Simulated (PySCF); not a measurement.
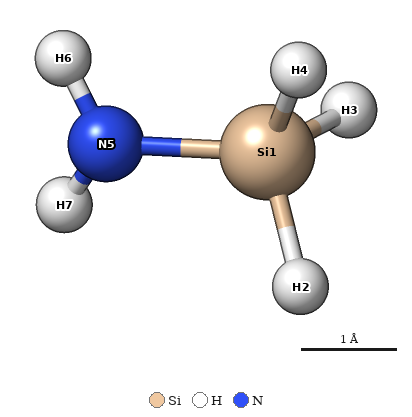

Figure 1. The input geometry (ball-and-stick view, seen at a tilt; atoms are numbered from 1 in the order of the input). Bond lengths as drawn: H–N 1.01 Å, H–Si 1.49 Å and N–Si 1.72 Å.

# Frequency calculation, with input and output: SiNH5

The run: frequency calculation of SiNH5. Method and program: RKS PBE0-D4/def2-TZVP, density fitting (PySCF 2.14.0).

The geometry comes from this level: PBE0-D4/def2-TZVP.

The input
```python
import json, numpy as np
from pyscf import gto, scf, dft, mp, cc
EV, BOHR = 27.211386245988, 0.529177210903
mol = gto.M(atom="""
Si -0.221005 -0.182654 0.413192
H 1.034047 -0.820963 -0.060426
H -1.314634 -0.616733 -0.507808
H -0.121007 1.296299 0.315167
N -0.428959 -0.587751 2.072338
H -1.126523 -0.105534 2.616210
H -0.357135 -1.550130 2.361878
""", basis="def2-tzvp", charge=0, spin=0, max_memory=8670, verbose=0)
def mean_field(mol, dm=None):
    mf = dft.RKS(mol, xc="pbe0").density_fit()
    mf.conv_tol = 1e-9; mf.grids.level = 4
    mf.kernel(dm0=dm)
    if not mf.converged: mf = mf.newton().run(mf.mo_coeff, mf.mo_occ)
    assert mf.converged
    return mf
def d4(mol):
    from pyscf.dispersion.dftd4 import DFTD4Dispersion
    real = gto.M(atom=[(mol.atom_pure_symbol(i), mol.atom_coord(i)) for i in range(7)], unit='B', charge=mol.charge, spin=None, basis='def2-svp', verbose=0)
    r = DFTD4Dispersion(real, xc="pbe0", atm=True).get_dispersion(grad=True); return r["energy"], r["gradient"]
def energy_and_gradient(mol, dm=None):
    mf = mean_field(mol, dm); e, g = d4(mol)
    return mf, (mf.e_tot + e) * EV, (mf.nuc_grad_method().kernel()[:7] + g) * EV / BOHR
out = {}
from pyscf.hessian import thermo
mf = mean_field(mol); n = mol.natm; h = mf.Hessian().kernel(); x0 = mol.atom_coords()
for i in range(n):
    for a in range(3):
        g = []
        for s in (1, -1):
            x = x0.copy(); x[i, a] += s * 0.005; g.append(d4(mol.set_geom_(x, unit='B', inplace=False))[1])
        h[i, :, a, :] += (g[0] - g[1]) / 0.01
for i in range(n): h[i, i] -= h[i].sum(0)  # translational sum rule: the analytic Hessian lacks the grid's response
w = thermo.harmonic_analysis(mol, h, imaginary_freq=False)['freq_wavenumber']; r = w[w > 0] * 1.239842e-4; T = [298.15, 498.15, 698.15, 898.15]
print("Vibrations: " + " ".join(f"{a:.2f}" for a in w) + f" cm⁻¹, zero-point energy {r.sum() / 2:.6f} eV")
A = [r.sum() / 2 + 8.617333e-5 * t * np.log(1 - np.exp(-r / 8.617333e-5 / t)).sum() for t in T]
out.update(energy=(mf.e_tot + d4(mol)[0]) * EV, converged=True, hessian=(h.transpose(0, 2, 1, 3).reshape(3 * n, -1) * EV / BOHR**2).round(5).tolist(), temperatures=T, free_energy=A)
out['s2'] = mf.spin_square()[0]; out['nelec'] = mol.nelec
print(f"Total energy {out['energy']:.6f} eV, <S^2> {out['s2']:.4f}")
json.dump(out, open("out.json", "w"), default=float)
```

Command:
```bash
OMP_NUM_THREADS=4 python run.py
```

Output
```
Vibrations: 177.46 396.81 625.18 701.53 851.35 917.19 923.65 977.35 983.73 1585.68 2174.32 2227.76 2231.87 3601.08 3692.57 cm⁻¹, zero-point energy 1.368012 eV
Total energy -9445.326064 eV, <S^2> 0.0000
```

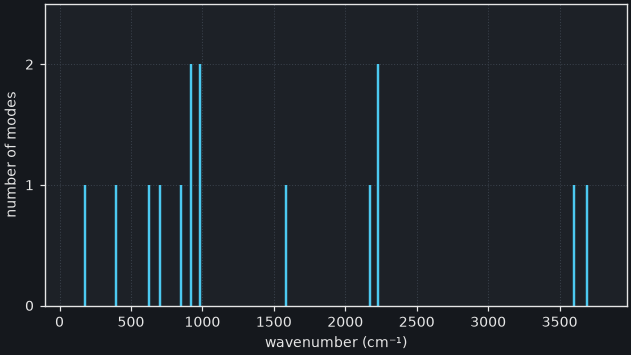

Figure 2. Harmonic vibrational wavenumbers from the force constants; neighbouring modes closer than 16 cm⁻¹ are counted in one stick. 15 modes from 178 to 3693 cm⁻¹, none imaginary.

Summary

| quantity | value |
| --- | --- |
| outcome | converged |
| total energy | −9445.3261 eV |
| hardware | 4 threads of Arm Neoverse V2, 23 GiB of memory available, shared host |
| wall time | 48 s (CPU time 2.8 min) |
| peak memory | 1.3 GiB |
